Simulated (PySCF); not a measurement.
# C3H13NOSi2: what the fields show

```xyz
20

C    -2.7067   -1.2036    0.0854
C    -1.4093   -0.5819    0.5902
C    -0.9309    0.5565   -0.3058
Si    0.7221    1.2901    0.2656
N     1.3081    2.2852   -1.0140
O     1.8301    0.1248    0.4976
Si    2.6700   -1.1986    0.1067
H    -2.5706   -1.6102   -0.9148
H    -3.0303   -2.0086    0.7419
H    -3.4968   -0.4560    0.0443
H    -1.5598   -0.2063    1.6048
H    -0.6331   -1.3489    0.6382
H    -1.6988    1.3314   -0.3322
H    -0.8340    0.1834   -1.3274
H     0.6435    1.8938    1.6009
H     2.2639    2.5989   -0.9667
H     0.7217    3.0211   -1.3700
H     1.9041   -2.0213   -0.8305
H     2.8758   -1.8854    1.3811
H     3.9257   -0.7538   -0.4981
```

Geometry: GFN2-xTB.

All numbers below come from PBE0/pcSseg-1, SCF density, gas phase, non-relativistic in PySCF 2.14.0.

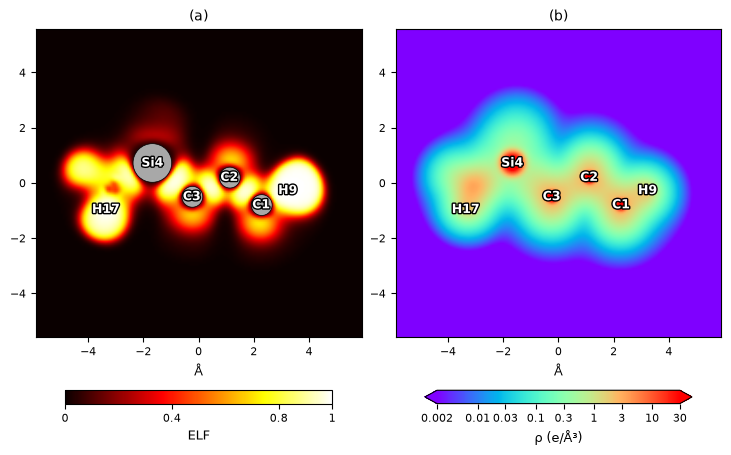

Figure 1. (a) ELF; (b) total electron density on the plane of atoms C2, C3 and Si4. Grey discs cover the atomic cores in the ELF map.

Question: What do the fields say about this system?

Answer: The section cuts through C, Si and H sites.
C–C (1.52 Å): ρ is about 1.6 e/Å³ halfway; the ELF peaks at about 0.95 between the atoms; localised, covalent bonding.
C–Si (1.90 Å): the density is about 0.95 e/Å³ at the midpoint; the ELF peaks at about 0.95 between the atoms; a shared electron pair.
C–H (1.09 Å): the density is about 2 e/Å³ at the midpoint; the ELF climbs to about 1 towards the hydrogen, as it does in any bond to H (a covalent bond by its length).

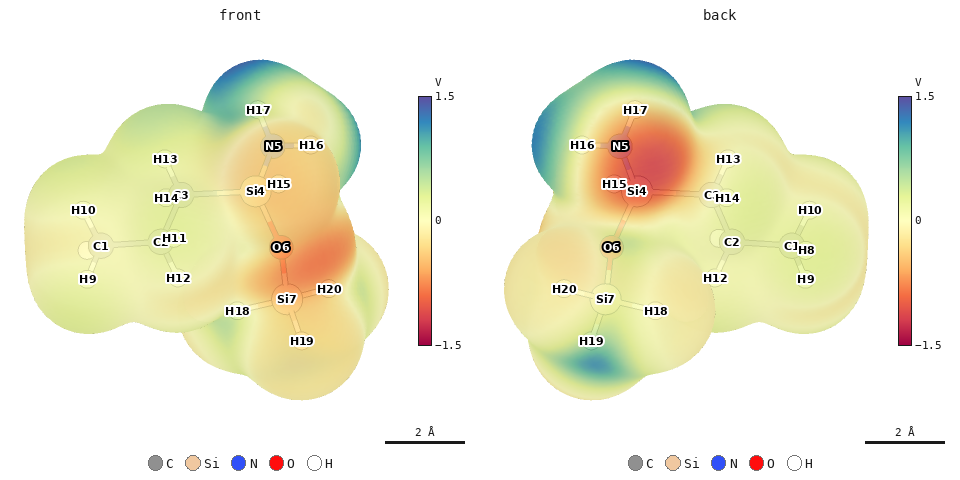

Figure 2. The electrostatic potential painted on the density surface at 0.001 e/bohr³, seen from the front and from behind; the colour scale runs from red (negative) to blue (positive).

Question: Where is the surface potential most negative and most positive?

Answer: The most negative region (about −1.1 V) lies over N5, the most positive (about +1.3 V) over H16 and H17. N5 is a likely acceptor of a hydrogen bond.

Question: What dipole moment does the calculation give?

Answer: Its dipole moment is 1.18 D.

The PBE0/pcSseg-1 NMR shielding run behind this (20 atoms in its input) needed 38 s on one thread of Arm Neoverse V2, with a peak memory of 0.92 GiB. The host was shared with other jobs.
